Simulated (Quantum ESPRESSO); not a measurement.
## Magnetic state of CaMn2As2 from several starts

A self-consistent run ends on one state, which hangs on the start. Several orders of CaMn2As2 are started in Quantum ESPRESSO and their energies compared.

Main program and level: Quantum ESPRESSO 7.5; LDA; plane waves with GBRV 1.5 LDA potentials, no spin-orbit coupling.

## Step 1: The starting structure

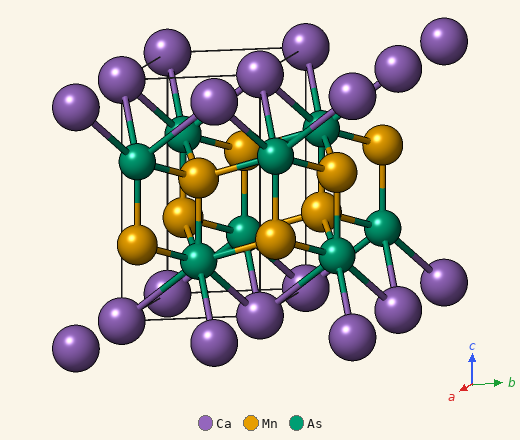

Start, viewed slightly off an axis; calcium purple, manganese orange, arsenic teal. 2×2×1 cells are drawn. Bonds to atoms that aren't drawn are left out. Some periodic images of atoms are drawn too.

Coordinates:

```cif
data_structure
_symmetry_space_group_name_H-M 'P 1'
_symmetry_Int_Tables_number 1
_cell_length_a 4.0003
_cell_length_b 4.0003
_cell_length_c 6.9955
_cell_angle_alpha 90.000
_cell_angle_beta 90.000
_cell_angle_gamma 120.000
_cell_volume 96.95
loop_
_atom_site_label
_atom_site_type_symbol
_atom_site_fract_x
_atom_site_fract_y
_atom_site_fract_z
_atom_site_occupancy
Ca1 Ca 0.00000 0.00000 0.00000 1
Mn2 Mn 0.33333 0.66667 0.61587 1
Mn3 Mn 0.66667 0.33333 0.38413 1
As4 As 0.66667 0.33333 0.72910 1
As5 As 0.33333 0.66667 0.27090 1
```

The cell comes from Materials Project 2023-11-01, a database of computed structures, and need not be the stable phase.

## Step 2: Run 1, typed as ferro ++

The signs are those of the starting moments on the seeded atoms, the atoms that are given a moment.

Input file pw.in:

```
&CONTROL
  calculation = 'scf'
  prefix = 'pwscf'
  outdir = './tmp'
  pseudo_dir = './pseudo'
  disk_io = 'nowf'
/
&SYSTEM
  ibrav = 0
  nat = 5
  ntyp = 3
  ecutwfc = 40
  ecutrho = 280
  nbnd = 38
  occupations = 'smearing'
  smearing = 'fd'
  degauss = 0.00734986
  nspin = 2
  starting_magnetization(1) = 0
  starting_magnetization(2) = 0.2333
  starting_magnetization(3) = 0
/
&ELECTRONS
  conv_thr = 1d-08
  electron_maxstep = 150
  mixing_beta = 0.3
/
ATOMIC_SPECIES
Ca     40.0780 ca_lda_v1.uspp.F.UPF
Mn     54.9380 mn_lda_v1.5.uspp.F.UPF
As     74.9216 as_lda_v1.uspp.F.UPF
CELL_PARAMETERS angstrom
   4.0003377127    0.0000000000    0.0000000000
  -2.0001688564    3.4643940829    0.0000000000
   0.0000000000    0.0000000000    6.9955350000
ATOMIC_POSITIONS crystal
Ca      0.0000000000    0.0000000000    0.0000000000
Mn      0.3333333300    0.6666666700    0.6158690000
Mn      0.6666666700    0.3333333300    0.3841310000
As      0.6666666700    0.3333333300    0.7290990000
As      0.3333333300    0.6666666700    0.2709010000
K_POINTS automatic
8 8 4 0 0 0
```

On the command line:

```
$ OMP_NUM_THREADS=1 mpirun -n 4 pw.x -nk 4 -in pw.in > pw.out
```

Log:

```text
Program PWSCF v.7.5 starts

     Message from routine setup:
     using ibrav=0 with symmetry is DISCOURAGED, use correct ibrav instead

     K-points division:     npool     =       4
     Subspace diagonalization in iterative solution of the eigenvalue problem:

     G-vector sticks info
     --------------------
     sticks:   dense  smooth     PW     G-vecs:    dense   smooth      PW
     Sum        1099     637    187                51725    22385    3635

     Using Slab Decomposition

     bravais-lattice index     =            0
     lattice parameter (alat)  =       7.5595  a.u.
     unit-cell volume          =     654.2466 (a.u.)^3
     number of atoms/cell      =            5
     number of atomic types    =            3
     number of electrons       =        50.00
     number of Kohn-Sham states=           38
     kinetic-energy cutoff     =      40.0000  Ry
     charge density cutoff     =     280.0000  Ry
     scf convergence threshold =      1.0E-08
     mixing beta               =       0.3000
     number of iterations used =            8  plain     mixing
     Exchange-correlation= SLA  PZ   NOGX NOGC
                           (   1   1   0   0   0   0   0)

     celldm(1)=   7.559543  celldm(2)=   0.000000  celldm(3)=   0.000000
     celldm(4)=   0.000000  celldm(5)=   0.000000  celldm(6)=   0.000000

     crystal axes: (cart. coord. in units of alat)
               a(1) = (   1.000000   0.000000   0.000000 )
               a(2) = (  -0.500000   0.866025   0.000000 )
               a(3) = (   0.000000   0.000000   1.748736 )

     reciprocal axes: (cart. coord. in units 2 pi/alat)
               b(1) = (  1.000000  0.577350 -0.000000 )
               b(2) = (  0.000000  1.154701  0.000000 )
               b(3) = (  0.000000 -0.000000  0.571842 )

     PseudoPot. # 1 for Ca read from file:
     ca_lda_v1.uspp.F.UPF
     Pseudo is Ultrasoft + core correction, Zval = 10.0
     Generated by new atomic code, or converted to UPF format
     Using radial grid of  845 points,  6 beta functions with:
                l(1) =   0
                l(2) =   0
                l(3) =   1
                l(4) =   1
                l(5) =   2
                l(6) =   2
     Q(r) pseudized with  8 coefficients,  rinner =    1.500   1.500   1.500
                                                       1.500   1.500

     PseudoPot. # 2 for Mn read from file:
     mn_lda_v1.5.uspp.F.UPF
     Pseudo is Ultrasoft + core correction, Zval = 15.0
     Generated by new atomic code, or converted to UPF format
     Using radial grid of  859 points,  6 beta functions with:
                l(1) =   0
                l(2) =   0
                l(3) =   1
                l(4) =   1
                l(5) =   2
                l(6) =   2
     Q(r) pseudized with  8 coefficients,  rinner =    0.950   0.950   0.950
                                                       0.950   0.950

     PseudoPot. # 3 for As read from file:
     as_lda_v1.uspp.F.UPF
     Pseudo is Ultrasoft + core correction, Zval =  5.0
     Generated by new atomic code, or converted to UPF format
     Using radial grid of  875 points,  6 beta functions with:
                l(1) =   0
                l(2) =   0
                l(3) =   1
                l(4) =   1
                l(5) =   2
                l(6) =   2
     Q(r) pseudized with  8 coefficients,  rinner =    1.300   1.300   1.300
                                                       1.300   1.300

     atomic species   valence    mass     pseudopotential
     Ca               10.00    40.07800     Ca( 1.00)
     Mn               15.00    54.93800     Mn( 1.00)
     As                5.00    74.92160     As( 1.00)

     Starting magnetic structure
     atomic species   magnetization
     Ca              0.000
     Mn              0.233
     As              0.000

     12 Sym. Ops., with inversion, found

   Cartesian axes

     site n.     atom                  positions (alat units)
         1        Ca     tau(   1) = (   0.0000000   0.0000000   0.0000000  )
         2        Mn     tau(   2) = (  -0.0000000   0.5773503   1.0769924  )
         3        Mn     tau(   3) = (   0.5000000   0.2886751   0.6717437  )
         4        As     tau(   4) = (   0.5000000   0.2886751   1.2750017  )
         5        As     tau(   5) = (  -0.0000000   0.5773503   0.4737344  )

     number of k points=    35  Fermi-Dirac smearing, width (Ry)=  0.0073
                       cart. coord. in units 2pi/alat
        k(    1) = (   0.0000000   0.0000000   0.0000000), wk =   0.0039062
        k(    2) = (   0.0000000   0.0000000   0.1429604), wk =   0.0078125
        k(    3) = (   0.0000000   0.0000000  -0.2859208), wk =   0.0039062
        k(    4) = (   0.0000000   0.1443376   0.0000000), wk =   0.0234375
        k(    5) = (   0.0000000   0.1443376   0.1429604), wk =   0.0234375
        [... 30 further k-points ...]

     Dense  grid:    51725 G-vectors     FFT dimensions: (  45,  45,  72)

     Smooth grid:    22385 G-vectors     FFT dimensions: (  32,  32,  54)

     Check: negative core charge=   -0.000022
     Generating pointlists ...
     new r_m :   0.3081 (alat units)  2.3289 (a.u.) for type    1
     new r_m :   0.2488 (alat units)  1.8811 (a.u.) for type    2
     new r_m :   0.2488 (alat units)  1.8811 (a.u.) for type    3

     Initial potential from superposition of free atoms

     starting charge      48.9947, renormalised to      50.0000
     Starting wfcs are   44 randomized atomic wfcs

     Self-consistent Calculation

     iteration #  1     ecut=    40.00 Ry     beta= 0.30
     Davidson diagonalization with overlap
     ethr =  1.00E-02,  avg # of iterations =  2.9

     total energy              =    -576.78623646 Ry
     estimated scf accuracy    <       1.21077733 Ry

     total magnetization       =     5.25 Bohr mag/cell
     absolute magnetization    =     5.56 Bohr mag/cell

     iteration #  2     ecut=    40.00 Ry     beta= 0.30
     Davidson diagonalization with overlap
     ethr =  2.42E-03,  avg # of iterations =  2.2

     total energy              =    -576.88277571 Ry
     estimated scf accuracy    <       0.94289824 Ry

     total magnetization       =     4.91 Bohr mag/cell
     absolute magnetization    =     5.56 Bohr mag/cell

     iteration #  3     ecut=    40.00 Ry     beta= 0.30
     Davidson diagonalization with overlap
     ethr =  1.89E-03,  avg # of iterations =  1.3

     total energy              =    -577.01957531 Ry
     estimated scf accuracy    <       0.26812925 Ry

     total magnetization       =     5.49 Bohr mag/cell
     absolute magnetization    =     5.92 Bohr mag/cell

     [... further iterations left out ...]

     iteration # 11     ecut=    40.00 Ry     beta= 0.30
     Davidson diagonalization with overlap
     ethr =  4.73E-09,  avg # of iterations =  3.4

     total energy              =    -577.05184191 Ry
     estimated scf accuracy    <       0.00000083 Ry

     total magnetization       =     4.79 Bohr mag/cell
     absolute magnetization    =     5.28 Bohr mag/cell

     iteration # 12     ecut=    40.00 Ry     beta= 0.30
     Davidson diagonalization with overlap
     ethr =  1.66E-09,  avg # of iterations =  2.1

     total energy              =    -577.05184211 Ry
     estimated scf accuracy    <       0.00000005 Ry

     total magnetization       =     4.79 Bohr mag/cell
     absolute magnetization    =     5.28 Bohr mag/cell

     iteration # 13     ecut=    40.00 Ry     beta= 0.30
     Davidson diagonalization with overlap
     ethr =  1.01E-10,  avg # of iterations =  4.9

     total energy              =    -577.05184215 Ry
     estimated scf accuracy    <       0.00000002 Ry

     total magnetization       =     4.79 Bohr mag/cell
     absolute magnetization    =     5.28 Bohr mag/cell

     iteration # 14     ecut=    40.00 Ry     beta= 0.30
     Davidson diagonalization with overlap
     ethr =  4.46E-11,  avg # of iterations =  2.1

     Magnetic moment per site  (integrated on atomic sphere of radius R)
     atom   1 (R=0.308)  charge=  8.4059  magn= -0.0072
     atom   2 (R=0.249)  charge= 13.1136  magn=  2.3093
     atom   3 (R=0.249)  charge= 13.1136  magn=  2.3093
     atom   4 (R=0.249)  charge=  2.6867  magn= -0.0739
     atom   5 (R=0.249)  charge=  2.6867  magn= -0.0739

     End of self-consistent calculation

     [... lines left out ...]
     the Fermi energy is     9.4787 ev

!    total energy              =    -577.05184216 Ry
     estimated scf accuracy    <          1.5E-09 Ry
     smearing contrib. (-TS)   =      -0.00981313 Ry
     internal energy E=F+TS    =    -577.04202903 Ry

     The total energy is F=E-TS. E is the sum of the following terms:
     one-electron contribution =    -353.55521728 Ry
     hartree contribution      =     193.18739353 Ry
     xc contribution           =    -126.59971558 Ry
     ewald contribution        =    -290.07448969 Ry

     total magnetization       =     4.79 Bohr mag/cell
     absolute magnetization    =     5.28 Bohr mag/cell

     convergence has been achieved in  14 iterations

=------------------------------------------------------------------------------=
   JOB DONE.
=------------------------------------------------------------------------------=
```

It took 40 s on 4 MPI ranks of Arm Neoverse V2, shared host; peak memory 0.6 GiB; 2.7 min of CPU time.

Spin moment in the atom's sphere by atom:

| atom | spin moment in the atom's sphere (μB) |
| --- | --- |
| Ca1 | -0.01 |
| Mn2 | 2.31 |
| Mn3 | 2.31 |
| As4 | -0.07 |
| As5 | -0.07 |

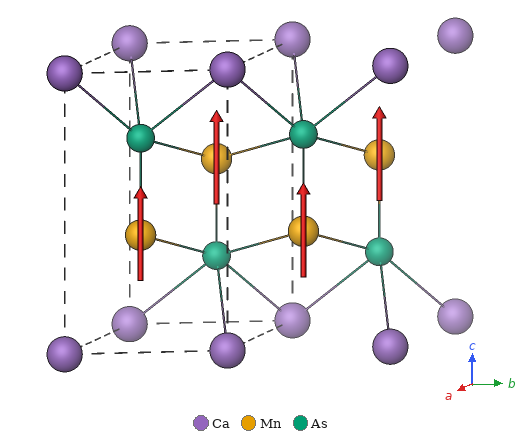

Spin moment in the atom's sphere as arrows, the longest 2.31 μB. Up and down stand for the sign. Arrows give size and sign along the axis of quantisation, drawn up and down the page. Bonds to atoms that aren't drawn are left out. 1×2×1 cells are drawn. Some periodic images of atoms are drawn too.

Numbers from this step:

| Property | Result |
| --- | --- |
| smearing term TS | 0.1335 eV |
| magnetization | 4.787 μB |
| absolute magnetization | 5.282 μB |
| final state | ferromagnetic |

[end of part 1 of 3]

[Logs and program files are shortened in this print: banners, set-up blocks, solver, clock and traceback lines can be left out without a mark of their own.]

[Logs are printed without paths, hosts, clocks, repeated set-up lines and the standing remarks that a program may print on its own settings, such as how far it seeks lower states.]

[Hosts, paths, dates, database ids (printed as entryN), source tags and the programs' standing remarks are cut or masked in the printed files.]

[Where a cell is said to come from a database of computed structures, the database is the Materials Project.]
